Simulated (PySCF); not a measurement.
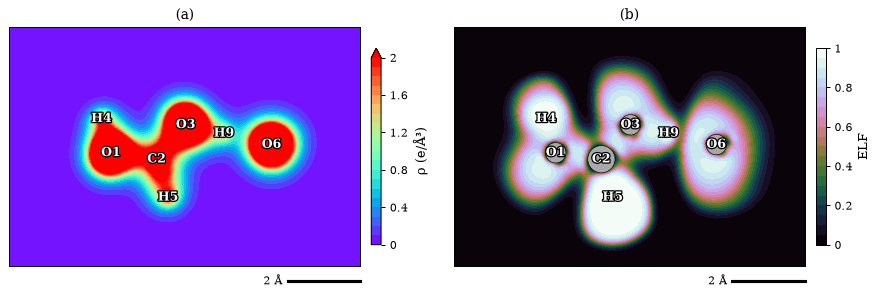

Figure. CH$_{3}$O$_{2}$···H$_{2}$O (charge +1). (a) total electron density; (b) electron localisation function on the plane of atoms O1, C2 and H5. Grey discs cover the atomic cores in the ELF map.

Geometry: PBE0-D3(BJ)/def2-SVPD.

These are results of wB97M-D3(BJ)/def2-TZVPD, SCF density, gas phase (PySCF 2.14.0), not measurements.

```yaml
atoms:
  - { symbol: O, position_ang: [0.1876, -0.7041, 0.2221] }
  - { symbol: C, position_ang: [-0.4730, 0.3747, 0.0796] }
  - { symbol: O, position_ang: [0.0561, 1.4963, 0.1881] }
  - { symbol: H, position_ang: [1.1324, -0.5574, 0.4193] }
  - { symbol: H, position_ang: [-1.5413, 0.2368, -0.1440] }
  - { symbol: O, position_ang: [-1.3728, 3.4393, -0.1424] }
  - { symbol: H, position_ang: [-1.2249, 4.0177, -0.9020] }
  - { symbol: H, position_ang: [-1.6326, 3.9905, 0.6073] }
  - { symbol: H, position_ang: [-0.5764, 2.3669, 0.0475] }
```

> Interpret the plot.

- The section cuts through O, C and H sites.
- O6···H9 (1.35 Å): the density falls to about 0.74 e/Å³ on the way; the ELF peaks at about 0.90 between the atoms.
- C–O (1.24 Å): ρ at the midpoint is about 3.1 e/Å³; the ELF peaks at about 0.90 between the atoms, as expected for a short, strongly polar bond.
- O–H (0.98 Å): ρ at the midpoint is about 3.8 e/Å³; the ELF climbs to about 1 towards the hydrogen, as it does in any bond to H; a covalent bond by its length.
- C–H (1.10 Å): ρ is about 2.2 e/Å³ halfway; the ELF climbs to about 1 towards the hydrogen (a covalent bond by its length).
- The ELF also peaks beside O6, O1 and O3, away from the bonds: lone-pair regions.

Timing: the PySCF run behind this (9 atoms in its input) took 52 s (wall time) on one thread of Arm Neoverse V1, with a peak memory of 0.62 GiB. The host was shared, so the time is rough.
